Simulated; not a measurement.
## Electronic structure of CH7OSbSi in real space

Input

```
crystal:
  periodic: [false, false, false]
  atoms:
    - symbol: C
      position_ang: [-2.061270, -1.743955, 0.285497]
    - symbol: O
      position_ang: [-0.961332, 0.770760, -0.795105]
    - symbol: Sb
      position_ang: [-0.613400, 0.718952, 2.591247]
    - symbol: Si
      position_ang: [-1.899314, 0.119982, 0.434084]
    - symbol: H
      position_ang: [-1.074513, -2.233566, 0.303032]
    - symbol: H
      position_ang: [-2.562455, -2.025009, -0.656335]
    - symbol: H
      position_ang: [-2.661256, -2.150665, 1.116370]
    - symbol: H
      position_ang: [-3.273957, 0.723106, 0.402863]
    - symbol: H
      position_ang: [-1.388677, 0.865305, -1.654722]
    - symbol: H
      position_ang: [-1.310658, 2.287843, 2.604507]
    - symbol: H
      position_ang: [-1.919182, 0.107450, 3.529452]
basis:
  gaussian:
    orbitals: def2-TZVPD
hamiltonian:
  xc: pbe0
output:
  forces: true
  orbitals: {seedname: orbitals}
```

Command:

```sh
dft run input.yaml --threads 2 --pin off --max-ram 4350MiB --events-out events.jsonl --progress --plain --runs-dir runs
```

Geometry: r2SCAN-D4/def2-SVP; core potentials replace the inner electrons of Sb.

Level of theory: isolated molecule in a Gaussian basis; Kohn-Sham density functional theory, functional PBE0.

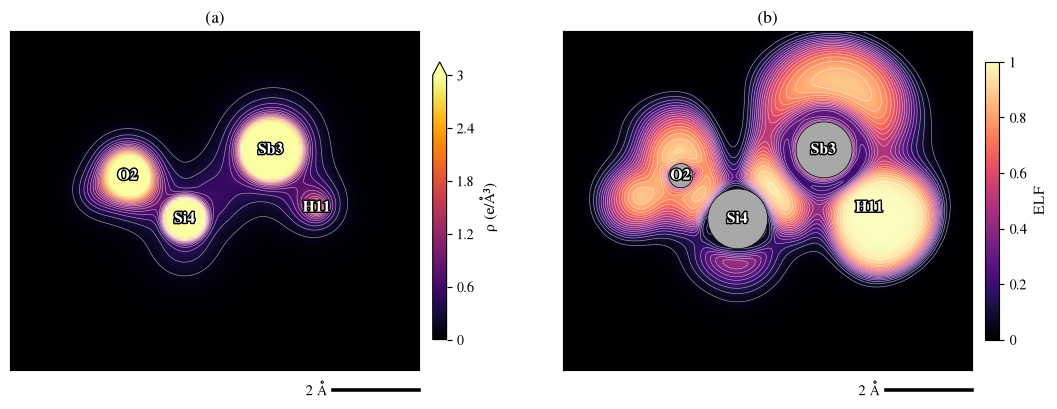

Figure 1. (a) electron density; (b) ELF on the plane of atoms Si4, Sb3 and H11. Grey discs cover the atomic cores in the ELF map.

Question: Interpret the plot.

Answer: The section cuts through O, Sb, Si and H sites. Si–O (1.68 Å): ρ at the midpoint is about 1.1 e/Å³; the ELF peaks at about 0.85 between the atoms, as expected for a polar covalent bond. Si–Sb (2.58 Å): ρ at the midpoint is about 0.54 e/Å³; the ELF peaks at about 0.95 between the atoms: a shared electron pair. Sb–H (1.72 Å): ρ at the midpoint is about 1.1 e/Å³; the ELF climbs to about 1 towards the hydrogen. The ELF also peaks beside O2 and Sb3, away from the bonds: lone-pair regions.

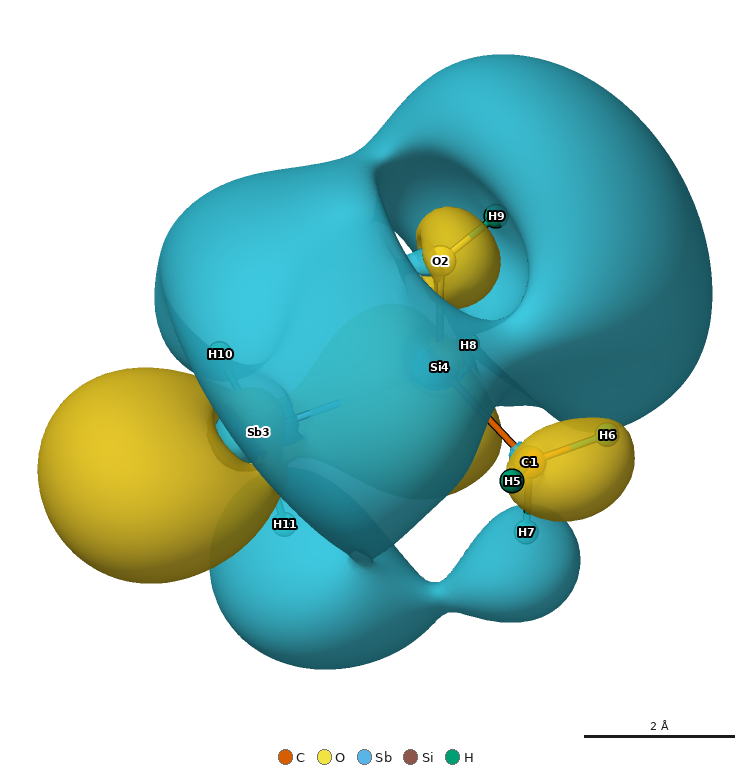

Figure 2. The LUMO at ±0.04 Å⁻³ᐟ² (yellow and cyan are the two phases), seen at a tilt.

Question: Describe this orbital and give its energy.

Answer: It lies mainly on Sb3 (about 30 %), Si4 (about 25 %), H9 (about 15 %) and H11 (about 10 %). Its energy is −0.48 eV.

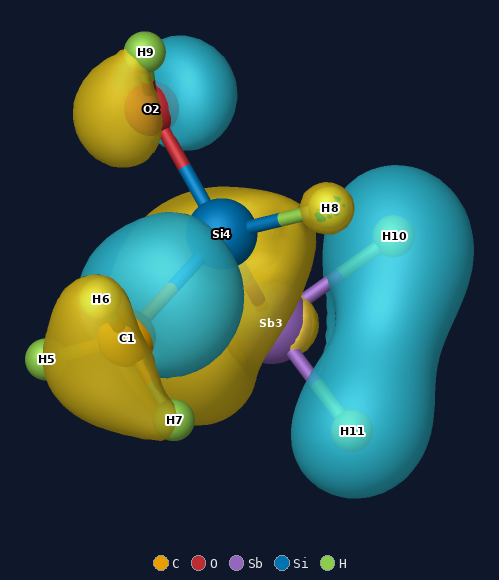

Figure 3. The HOMO−1 at ±0.1 Å⁻³ᐟ² (yellow and cyan are the two phases), seen at an oblique angle.

Question: Where does this orbital lie, and at what energy?

Answer: It lies mainly on Sb3 (about 40 %), Si4 (about 15 %), C1 (about 15 %), H10 (about 10 %), O2 (about 10 %) and H11 (about 10 %). Its energy is −8.10 eV.

Run time: the run behind this (11 atoms in its input) took 9.9 s on 2 threads of Arm Neoverse V1. The host was shared, so the time is rough. The program was a development build.
